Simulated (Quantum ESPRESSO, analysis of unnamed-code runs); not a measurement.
**Vibrations at C_P in AlP (F-43m) from displaced atoms (Quantum ESPRESSO)**

Aim: the highest vibrational modes at C_P in AlP (F-43m), charge −1, from forces under small displacements. Model: a cell of 64 host atoms with 1 P taken out and 1 C put in.

Calculated with Quantum ESPRESSO 7.5; Quantum ESPRESSO plane-wave DFT, LDA, GBRV 1.5 LDA potentials; relaxation and finite-displacement force constants of a defect supercell.

## 1. The starting structure

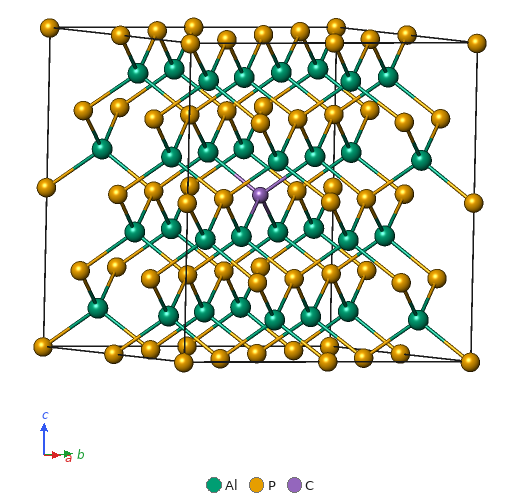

The starting structure, seen slightly off an axis (aluminium teal, phosphorus orange, carbon purple). Bonds to atoms that aren't drawn are left out. Some periodic images of atoms are drawn too.

The cell holds 64 atoms: 32 Al, 31 P and 1 C. Its edges and angles: a = 10.865 Å, b = 10.865 Å, c = 10.865 Å, α = 90.0°, β = 90.0°, γ = 90.0°. It derives from AlP. Nearest the centre at fractional (0.375, 0.375, 0.375): C8 at 0.02 Å, Al34 at 2.33 Å, Al19 at 2.35 Å, Al57 at 2.36 Å, Al12 at 2.36 Å, P53 at 3.81 Å, P7 at 3.84 Å, P21 at 3.84 Å. The cell carries charge −1.

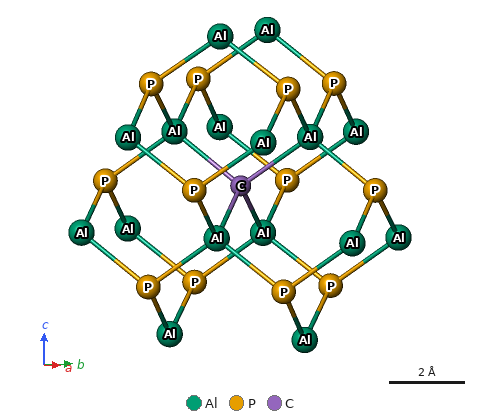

The atoms within 5 Å of the centre.

The host's cell was relaxed beforehand at this level; the supercell's shortest repeat is 10.9 Å, and it is sampled at the zone centre.

## 2. Relaxation

Harmonic modes want a structure without forces; the start is slightly displaced and has no symmetry.

pw.in reads:

```
&CONTROL
  calculation = 'relax'
  prefix = 'pwscf'
  outdir = './tmp'
  pseudo_dir = './pseudo'
  tprnfor = .true.
  disk_io = 'low'
  nstep = 90
  forc_conv_thr = 0.00047
  etot_conv_thr = 0.0001
/
&SYSTEM
  ibrav = 0
  nat = 64
  ntyp = 3
  ecutwfc = 45
  ecutrho = 360
  nbnd = 136
  occupations = 'smearing'
  smearing = 'fd'
  degauss = 0.00073499
  tot_charge = -1
  nosym = .true.
/
&ELECTRONS
  conv_thr = 6d-08
  electron_maxstep = 100
  mixing_beta = 0.5
/
&IONS
  ion_dynamics = 'bfgs'
/
ATOMIC_SPECIES
Al    26.9815 al_lda_v1.uspp.F.UPF
P     30.9738 p_lda_v1.5.uspp.F.UPF
C     12.0110 c_lda_v1.2.uspp.F.UPF
CELL_PARAMETERS angstrom
  10.8646602532    0.0000000000    0.0000000000
   0.0000000000    0.0000000000  -10.8646602532
   0.0000000000   10.8646602532    0.0000000000
ATOMIC_POSITIONS crystal
Al     0.0000016984    0.0003784810    0.0004124550
Al    -0.0012295716    0.2513690901    0.2493722710
Al     0.2500830356    0.0006795516    0.2518503320
Al     0.2491433581    0.2495072736    0.0006762872
P      0.1251455373    0.1250403857    0.3737153744
P      0.1259599516    0.3756317949    0.1231441465
P      0.3723751281    0.1275427418    0.1232196345
C      0.3746754278    0.3746254862    0.3732501342
Al     0.0002164142    0.0034746964    0.4997419188
Al    -0.0007437318    0.2498435630    0.7499330385
Al     0.2478874593    0.0013509660    0.7493404028
Al     0.2488833007    0.2511149010    0.5014647011
P      0.1249550998    0.1258057322    0.8762210090
P      0.1248457817    0.3749119414    0.6251525093
P      0.3733086597    0.1231239771    0.6251051210
P      0.3728639764    0.3748352171    0.8761864835
Al    -0.0008856288    0.4989476067    0.0027618211
Al    -0.0016557659    0.7492038091    0.2501028788
Al     0.2497393631    0.5000918353    0.2509428416
Al     0.2509212173    0.7509328349    0.0019860574
P      0.1252804578    0.6248242903    0.3743603469
P      0.1233609319    0.8752708727    0.1242002029
P      0.3762408541    0.6268272929    0.1265811199
P      0.3739028985    0.8777507806    0.3758931298
Al    -0.0006394630    0.4982645362    0.4998656834
Al     0.0009518069    0.7505088644    0.7495482416
Al     0.2496545745    0.5005909411    0.7521034198
Al     0.2495807319    0.7501667385    0.5004867926
P      0.1247276249    0.6250159068    0.8734618933
P      0.1243875816    0.8740983310    0.6266099828
P      0.3749666668    0.6254692317    0.6259227822
P      0.3764525899    0.8741945689    0.8749925452
Al     0.4982177631    0.0023307735    0.0004786345
Al     0.4971899780    0.2512424608    0.2495796322
Al     0.7502264951    0.0011482962    0.2530991627
Al     0.7491385691    0.2493193345    0.0002835854
P      0.6247564497    0.1240301635    0.3747156878
P      0.6257177964    0.3751093196    0.1235728834
P      0.8750487178    0.1246412602    0.1235441543
P      0.8738154855    0.3747338906    0.3763420577
Al     0.5001232986    0.0001637555    0.4991840127
Al     0.4972418655    0.2494990550    0.7484379528
Al     0.7470612514    0.0024107010    0.7511688472
Al     0.7510447706    0.2489245070    0.4988326873
P      0.6251807943    0.1232753965    0.8728782103
P      0.6269904541    0.3753781751    0.6249091482
P      0.8747792840    0.1234832658    0.6236536823
P      0.8742504709    0.3760952433    0.8749293253
Al     0.4991356291    0.4982644612   -0.0017640568
Al     0.4997872632    0.7499816038    0.2513335736
Al     0.7490412905    0.5007734679    0.2495489708
Al     0.7500109885    0.7504140788   -0.0005181020
P      0.6230967081    0.6227163701    0.3738860499
P      0.6240732800    0.8745342795    0.1235446939
P      0.8769429124    0.6252878901    0.1229925406
P      0.8741273737    0.8739853433    0.3725686960
Al     0.4999676328    0.5010386585    0.5000986343
Al     0.5006278855    0.7501972955    0.7492554337
Al     0.7484699096    0.4981561340    0.7483210205
Al     0.7492998796    0.7500466519    0.5004027006
P      0.6243909448    0.6241300935    0.8742986974
P      0.6245832346    0.8749693204    0.6247909134
P      0.8766243145    0.6244717733    0.6259395291
P      0.8742219204    0.8736890571    0.8730920222
K_POINTS gamma
```

The run is started by

```console
> OMP_NUM_THREADS=1 mpirun -n 4 pw.x -in pw.in > pw.out
```

What it wrote:

```text
[shortened: banners, details of potentials and solvers, and blank lines are left out]
     gamma-point specific algorithms are used
     bravais-lattice index     =            0
     lattice parameter (alat)  =      20.5312  a.u.
     unit-cell volume          =    8654.5612 (a.u.)^3
     number of atoms/cell      =           64
     number of atomic types    =            3
     number of electrons       =       256.00
     number of Kohn-Sham states=          136
     kinetic-energy cutoff     =      45.0000  Ry
     charge density cutoff     =     360.0000  Ry
     scf convergence threshold =      6.0E-08
     mixing beta               =       0.5000
     number of iterations used =            8  plain     mixing
     energy convergence thresh.=      1.0E-04
     force convergence thresh. =      4.7E-04
     Exchange-correlation= SLA  PZ   NOGX NOGC
                           (   1   1   0   0   0   0   0)
     nstep                     =           90
     crystal axes: (cart. coord. in units of alat)
               a(1) = (   1.000000   0.000000   0.000000 )
               a(2) = (   0.000000   0.000000  -1.000000 )
               a(3) = (   0.000000   1.000000   0.000000 )
     PseudoPot. # 1 for Al read from file:
     al_lda_v1.uspp.F.UPF
     Pseudo is Ultrasoft + core correction, Zval =  3.0
[...]
PseudoPot. # 2 for P  read from file:
     p_lda_v1.5.uspp.F.UPF
     Pseudo is Ultrasoft + core correction, Zval =  5.0
[...]
PseudoPot. # 3 for C  read from file:
     c_lda_v1.2.uspp.F.UPF
     Pseudo is Ultrasoft + core correction, Zval =  4.0
     atomic species   valence    mass     pseudopotential
     Al                3.00    26.98150     Al( 1.00)
     P                 5.00    30.97380     P ( 1.00)
     C                 4.00    12.01100     C ( 1.00)
     No symmetry found
     site n.     atom                  positions (alat units)
         1        Al     tau(   1) = (   0.0000017   0.0004125  -0.0003785  )
         2        Al     tau(   2) = (  -0.0012296   0.2493723  -0.2513691  )
         3        Al     tau(   3) = (   0.2500830   0.2518503  -0.0006796  )
         4        Al     tau(   4) = (   0.2491434   0.0006763  -0.2495073  )
[...]
number of k points=     1  Fermi-Dirac smearing, width (Ry)=  0.0007
                       cart. coord. in units 2pi/alat
        k(    1) = (   0.0000000   0.0000000   0.0000000), wk =   2.0000000
     Dense  grid:   498822 G-vectors     FFT dimensions: ( 125, 125, 125)
     Smooth grid:   176222 G-vectors     FFT dimensions: (  90,  90,  90)
     starting charge     254.9253, renormalised to     256.0000
     Self-consistent Calculation
     iteration #  1     ecut=    45.00 Ry     beta= 0.50
     total energy              =    -707.48106287 Ry
     estimated scf accuracy    <       3.84917249 Ry
     iteration #  2     ecut=    45.00 Ry     beta= 0.50
     total energy              =    -706.44896608 Ry
     estimated scf accuracy    <       9.19887220 Ry
     iteration #  3     ecut=    45.00 Ry     beta= 0.50
     total energy              =    -708.31004998 Ry
     estimated scf accuracy    <       1.96001684 Ry
[...]
estimated scf accuracy    <       0.00008105 Ry
     iteration # 10     ecut=    45.00 Ry     beta= 0.50
     total energy              =    -708.33129077 Ry
     estimated scf accuracy    <       0.00004977 Ry
[... 119 further cycles ...]
     iteration #  7     ecut=    45.00 Ry     beta= 0.50
     total energy              =    -708.53868808 Ry
     estimated scf accuracy    <          3.6E-09 Ry
     iteration #  8     ecut=    45.00 Ry     beta= 0.50
     End of self-consistent calculation
          k = 0.0000 0.0000 0.0000 ( 21934 PWs)   bands (ev):
    -6.6541  -5.7761  -5.7437  -5.7436  -5.7434  -5.7344  -5.7343  -5.0775
    -5.0702  -5.0700  -5.0698  -5.0486  -5.0485  -5.0482  -5.0460  -5.0458
    -5.0236  -5.0233  -5.0231  -4.9006  -4.8719  -4.8716  -4.8712  -4.2579
    -4.2405  -4.2404  -4.1603  -4.1482  -4.1481  -4.1479  -4.1273  -4.1271
[...]
the Fermi energy is     5.9064 ev
!    total energy              =    -708.53868808 Ry
     estimated scf accuracy    <          5.4E-10 Ry
     smearing contrib. (-TS)   =       0.00000000 Ry
     internal energy E=F+TS    =    -708.53868808 Ry
     The total energy is F=E-TS. E is the sum of the following terms:
     one-electron contribution =     110.42770409 Ry
     hartree contribution      =      61.02228132 Ry
     xc contribution           =    -324.22244248 Ry
     ewald contribution        =    -555.76623101 Ry
     convergence has been achieved in   8 iterations
     Forces acting on atoms (cartesian axes, Ry/au):
     atom    1 type  1   force =     0.00056025    0.00046908   -0.00059936
     atom    2 type  1   force =    -0.00014864    0.00017333    0.00023429
     atom    3 type  1   force =    -0.00000419    0.00005699    0.00033412
     atom    4 type  1   force =     0.00016368   -0.00017353    0.00008313
[...]
Total force =     0.002746     Total SCF correction =     0.000049
     Energy error            =      2.6E-05 Ry
     Gradient error          =      6.0E-04 Ry/Bohr
     number of scf cycles    =  14
     number of bfgs steps    =  13
     energy             old  =    -708.5386618934 Ry
     energy             new  =    -708.5386880834 Ry
     CASE: energy            _new < energy            _old
     new trust radius        =       0.0027237140 bohr
     new conv_thr            =       0.0000000006 Ry
ATOMIC_POSITIONS (crystal)
Al              -0.0004124637        0.0000166342        0.0001024334
Al               0.0014613240        0.2504966013        0.2497758775
Al               0.2495938200        0.0023597548        0.2501855362
Al               0.2494320296        0.2503245386        0.0019131069
[...]
Self-consistent Calculation
     iteration #  1     ecut=    45.00 Ry     beta= 0.50
     total energy              =    -708.53869757 Ry
     estimated scf accuracy    <       0.00000395 Ry
     iteration #  2     ecut=    45.00 Ry     beta= 0.50
     total energy              =    -708.53869799 Ry
     estimated scf accuracy    <       0.00000459 Ry
     iteration #  3     ecut=    45.00 Ry     beta= 0.50
     total energy              =    -708.53869881 Ry
     estimated scf accuracy    <       0.00000018 Ry
[...]
estimated scf accuracy    <       0.00000001 Ry
     iteration #  6     ecut=    45.00 Ry     beta= 0.50
     total energy              =    -708.53869889 Ry
     estimated scf accuracy    <          2.5E-09 Ry
     iteration #  7     ecut=    45.00 Ry     beta= 0.50
     total energy              =    -708.53869889 Ry
     estimated scf accuracy    <          6.1E-10 Ry
     iteration #  8     ecut=    45.00 Ry     beta= 0.50
     End of self-consistent calculation
          k = 0.0000 0.0000 0.0000 ( 21934 PWs)   bands (ev):
    -6.6541  -5.7750  -5.7437  -5.7436  -5.7434  -5.7351  -5.7350  -5.0752
    -5.0705  -5.0704  -5.0703  -5.0486  -5.0484  -5.0479  -5.0471  -5.0469
    -5.0238  -5.0235  -5.0234  -4.9019  -4.8713  -4.8709  -4.8705  -4.2573
    -4.2411  -4.2410  -4.1609  -4.1479  -4.1478  -4.1477  -4.1271  -4.1269
[...]
the Fermi energy is     5.9066 ev
!    total energy              =    -708.53869889 Ry
     estimated scf accuracy    <          5.9E-11 Ry
     smearing contrib. (-TS)   =       0.00000000 Ry
     internal energy E=F+TS    =    -708.53869889 Ry
     The total energy is F=E-TS. E is the sum of the following terms:
     one-electron contribution =     110.41647329 Ry
     hartree contribution      =      61.02798927 Ry
     xc contribution           =    -324.22269140 Ry
     ewald contribution        =    -555.76047005 Ry
     convergence has been achieved in   8 iterations
     Forces acting on atoms (cartesian axes, Ry/au):
     atom    1 type  1   force =     0.00031041    0.00017063   -0.00030053
     atom    2 type  1   force =    -0.00004177    0.00013901    0.00017974
     atom    3 type  1   force =     0.00000127   -0.00002430    0.00028097
     atom    4 type  1   force =     0.00017247   -0.00013474    0.00004343
[...]
Total force =     0.001994     Total SCF correction =     0.000011
     Energy error            =      1.1E-05 Ry
     Gradient error          =      3.8E-04 Ry/Bohr
     bfgs converged in  15 scf cycles and  14 bfgs steps
     (criteria: energy <  1.0E-04 Ry, force <  4.7E-04 Ry/Bohr)
     End of BFGS Geometry Optimization
     Final energy             =    -708.5386988858 Ry
Begin final coordinates
ATOMIC_POSITIONS (crystal)
Al              -0.0004124637        0.0000166342        0.0001024334
Al               0.0014613240        0.2504966013        0.2497758775
Al               0.2495938200        0.0023597548        0.2501855362
Al               0.2494320296        0.2503245386        0.0019131069
[...]
End final coordinates
   JOB DONE.
```

The job ended after 12 min (4 MPI ranks of Arm Neoverse V1, shared host; peak memory 2.7 GiB; 48 min of CPU time).

The steps of the relaxation:

| step | energy less that of the first step (eV) |
| --- | --- |
| 0 | 0.0000 |
| 1 | -0.8603 |
| 2 | -1.5955 |
| 3 | -2.3352 |
| 4 | -2.5990 |
| 5 | -2.6711 |
| 6 | -2.7573 |
| 7 | -2.8007 |
| 8 | -2.8121 |
| 9 | -2.8172 |
| 10 | -2.8197 |
| 11 | -2.8207 |
| 12 | -2.8213 |
| 13 | -2.8217 |
| 14 | -2.8218 |

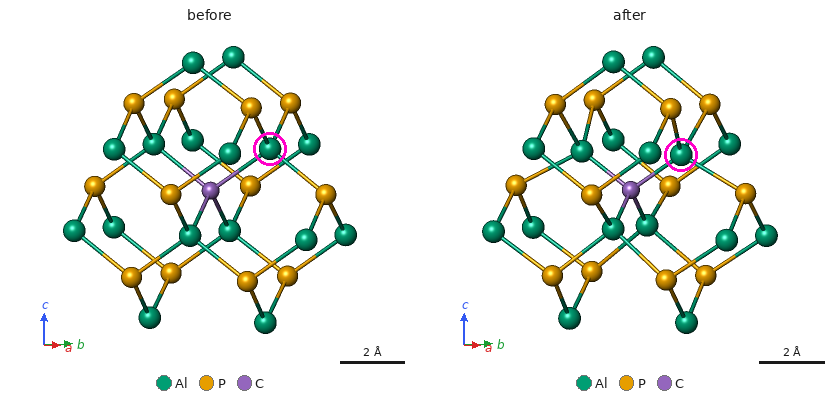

Before and after: the atoms that start within 5 Å of the centre. Al57, which moves most, is ringed if it is among them.

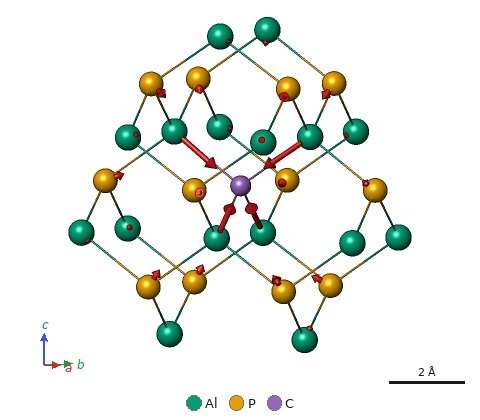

Displacements in the relaxation near the centre, exaggerated; the longest in the cell stands for 0.37 Å.

The atoms that moved most (Å):

```csv
atom,dx,dy,dz,length
Al57,-0.210,-0.208,0.217,0.367
Al12,0.213,-0.223,-0.197,0.366
Al19,0.207,0.196,0.205,0.351
Al34,-0.182,0.210,-0.195,0.340
P46,-0.082,-0.057,-0.013,0.101
P38,-0.068,0.069,0.019,0.099
P15,-0.008,-0.059,-0.075,0.095
P37,-0.059,-0.018,-0.066,0.090
```

First to last step the energy falls by 2.822 eV; the largest move, 0.37 Å, is that of Al57 and 1 other atom alike.

## 3. Displaced atoms

Forces at +u and −u give one row of force constants by a central difference; the threshold is tighter, since small differences of forces are read.

5 atoms, the light atom and those nearest to it (C8, Al12, Al19, Al34 and Al57) are moved by ±0.015 Å along x, y and z, one at a time: 30 runs. The first:

pw.in reads:

```
&CONTROL
  calculation = 'scf'
  prefix = 'pwscf'
  outdir = './tmp'
  pseudo_dir = './pseudo'
  tprnfor = .true.
  disk_io = 'low'
/
&SYSTEM
  ibrav = 0
  nat = 64
  ntyp = 3
  ecutwfc = 45
  ecutrho = 360
  nbnd = 136
  occupations = 'smearing'
  smearing = 'fd'
  degauss = 0.00073499
  tot_charge = -1
  nosym = .true.
/
&ELECTRONS
  conv_thr = 1d-09
  electron_maxstep = 100
  mixing_beta = 0.5
  startingpot = 'file'
  startingwfc = 'file'
/
ATOMIC_SPECIES
Al    26.9815 al_lda_v1.uspp.F.UPF
P     30.9738 p_lda_v1.5.uspp.F.UPF
C     12.0110 c_lda_v1.2.uspp.F.UPF
CELL_PARAMETERS angstrom
  10.8646602532    0.0000000000    0.0000000000
   0.0000000000    0.0000000000  -10.8646602532
   0.0000000000   10.8646602532    0.0000000000
ATOMIC_POSITIONS crystal
Al    -0.0004124637    0.0000166342    0.0001024334
Al     0.0014613240    0.2504966013    0.2497758775
[... 5 atom lines left out ...]
C      0.3759606000    0.3751879057    0.3750199987
[... 3 atom lines left out ...]
Al     0.2685060729    0.2692042602    0.4808982776
[... 6 atom lines left out ...]
Al     0.2687460036    0.4812370489    0.2690052340
[... 14 atom lines left out ...]
Al     0.4804431093    0.2692129640    0.2688972981
[... 11 atom lines left out ...]
P      0.6194645056    0.3765372504    0.6196402270
[... 10 atom lines left out ...]
Al     0.4806290827    0.4810846780    0.4809412701
[... 6 atom lines left out ...]
P      0.8743694749    0.8750415566    0.8747111708
K_POINTS gamma
```

What it wrote:

```text
[shortened: banners, details of potentials and solvers, and blank lines are left out]
[banner, memory and clock lines left out]
     gamma-point specific algorithms are used
     bravais-lattice index     =            0
     lattice parameter (alat)  =      20.5312  a.u.
     unit-cell volume          =    8654.5612 (a.u.)^3
     number of atoms/cell      =           64
     number of atomic types    =            3
     number of electrons       =       256.00
     number of Kohn-Sham states=          136
     kinetic-energy cutoff     =      45.0000  Ry
     charge density cutoff     =     360.0000  Ry
     scf convergence threshold =      1.0E-09
     mixing beta               =       0.5000
     number of iterations used =            8  plain     mixing
     Exchange-correlation= SLA  PZ   NOGX NOGC
                           (   1   1   0   0   0   0   0)
     crystal axes: (cart. coord. in units of alat)
               a(1) = (   1.000000   0.000000   0.000000 )
[...]
The initial density is read from file :
     ./tmp/pwscf.save/charge-density
     Self-consistent Calculation
     iteration #  1     ecut=    45.00 Ry     beta= 0.50
     total energy              =    -708.53611213 Ry
     estimated scf accuracy    <       0.00862871 Ry
     iteration #  2     ecut=    45.00 Ry     beta= 0.50
[...]
total energy              =    -708.53857252 Ry
     estimated scf accuracy    <          1.4E-09 Ry
     iteration # 12     ecut=    45.00 Ry     beta= 0.50
[...]
k = 0.0000 0.0000 0.0000 ( 21934 PWs)   bands (ev):
    -6.6541  -5.7750  -5.7438  -5.7437  -5.7433  -5.7351  -5.7349  -5.0755
[...]
the Fermi energy is     5.9066 ev
!    total energy              =    -708.53857252 Ry
     estimated scf accuracy    <          6.4E-11 Ry
[...]
convergence has been achieved in  12 iterations
     Forces acting on atoms (cartesian axes, Ry/au):
     atom    1 type  1   force =     0.00027276    0.00017996   -0.00031000
[...]
Total force =     0.010562     Total SCF correction =     0.000017
```

It took 57 s on 4 MPI ranks; peak memory 2.4 GiB.

Force on C8 when it is itself moved (eV/Å):

| move | Fx | Fy | Fz |
| --- | --- | --- | --- |
| −x | 0.2305 | -0.0062 | 0.0051 |
| +x | -0.2298 | -0.0067 | 0.0056 |
| −y | 0.0006 | 0.2238 | 0.0053 |
| +y | 0.0001 | -0.2366 | 0.0054 |
| −z | 0.0002 | -0.0064 | 0.2355 |
| +z | 0.0006 | -0.0064 | -0.2248 |

The 30 runs took 28 min together.

## 4. The modes

The force constants among the moved atoms are symmetrised, corrected on the diagonal by the sum over all atoms, weighted by the masses and diagonalised.

Frequencies (cm⁻¹): 235, 235, 235, 287, 287, 287, 323, 323, 326, 326, 326, 421, 640, 640, 640.

The highest, neighbours within 1.3 cm⁻¹ together:

```csv
mode (cm⁻¹),modes,mostly on,share
640,3,C8,0.82
421,1,4 Al atoms,1.00
326,3,4 Al atoms,0.99
323,2,4 Al atoms,1.00
287,3,4 Al atoms,1.00
```

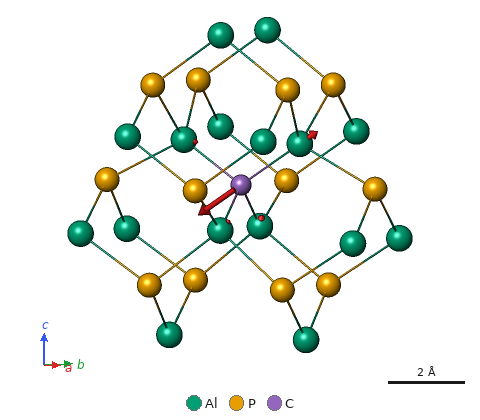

Displacements in the mode at 640 cm⁻¹; arrows are exaggerated.

With one mass changed (modes that lie mostly on that atom and can be followed):

| atom | new mass (u) | mode (cm⁻¹) | with the new mass (cm⁻¹) | old over new |
| --- | --- | --- | --- | --- |
| C8 | 13.003 | 640 | 620 | 1.033 |
| C8 | 13.003 | 640 | 620 | 1.033 |
| C8 | 13.003 | 640 | 619 | 1.033 |

## 5. What came out

```
atoms displaced      : 5
highest modes        : 640 (3 modes), 421, 326 (3 modes), 323 (2 modes) cm⁻¹
highest mode lies on : C8, share 0.82
```

In words: The highest mode lies at 640 cm⁻¹, with a share of 0.82 on C8. In the relaxed cell the nearest neighbours of C8 are Al57 at 1.99 Å, Al19 at 1.99 Å and Al12 at 1.99 Å. A mass of 13.00 u on C8 moves the 640 cm⁻¹ mode to 620 cm⁻¹, a ratio of 1.033 against 1.040 for the atom alone on a fixed wall. The host's spectrum isn't part of this session; modes inside it are discrete here only because the other atoms are held. The runs told in this session's steps took 40 min of wall time together, on 4 MPI ranks. Limits: harmonic modes at zero temperature, one cell at the zone centre, and LDA's own bond lengths, which move frequencies by a few per cent; hydrogen in a bridge or a short hydrogen bond is strongly anharmonic, and modes on the outer displaced atoms depend on the cut.

[Logs are printed without paths, hosts, clocks, repeated set-up lines and the standing remarks that a program may print on its own settings, such as how far it seeks lower states.]

[Hosts, paths, dates, database ids (printed as entryN), source tags and the programs' standing remarks are cut or masked in the printed files.]
